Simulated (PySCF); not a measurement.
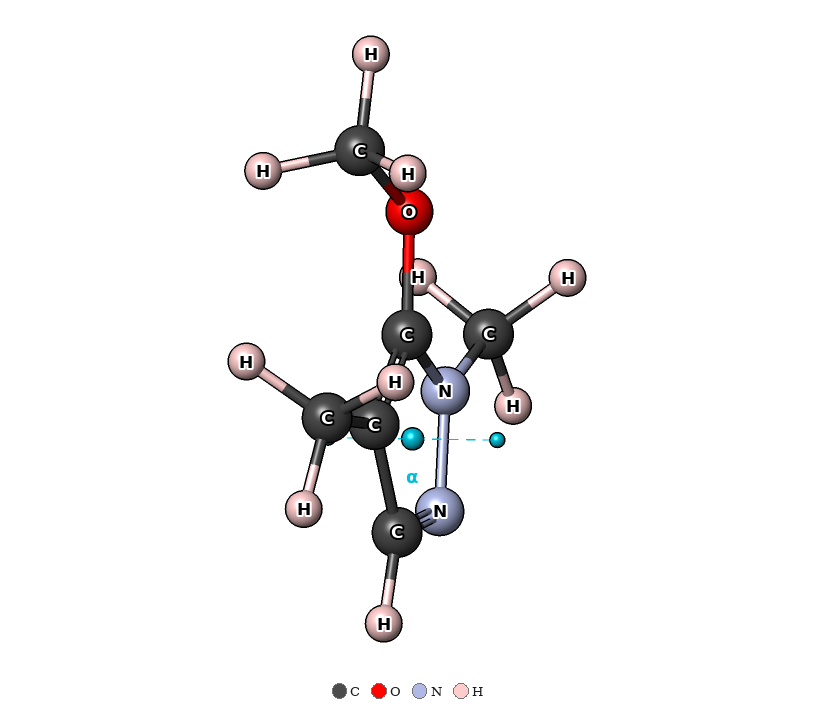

The small points mark where nucleus-independent chemical shifts (NICS) were computed: at the centre of each lettered ring and 1 Å above and below it. Computed geometry: GFN2-xTB optimisation. No frequency run is at hand to confirm it as a minimum. Level of theory: GIAO PBE0/pcSseg-1 NMR shielding, non-relativistic, gas phase (PySCF 2.14.0).

Give NICS(0), NICS(1) and the out-of-plane component NICS(1)zz for each ring (means of the two sides).

```json
{"ring": "α", "members": "C3N2", "NICS(0)": "−13.8", "NICS(1)": "−10.9", "NICS(1)zz": "−26.1"}
```

Values in ppm.

Question: What do the values say about the ring currents?

Answer: Ring α: diatropic, as in an aromatic ring. NICS is one index among several.

Cost: the PBE0/pcSseg-1 NMR shielding run behind this (19 atoms in its input) needed 35 s of wall time on one thread of Arm Neoverse V1, with a peak memory of 0.88 GiB. The host was shared with other jobs.
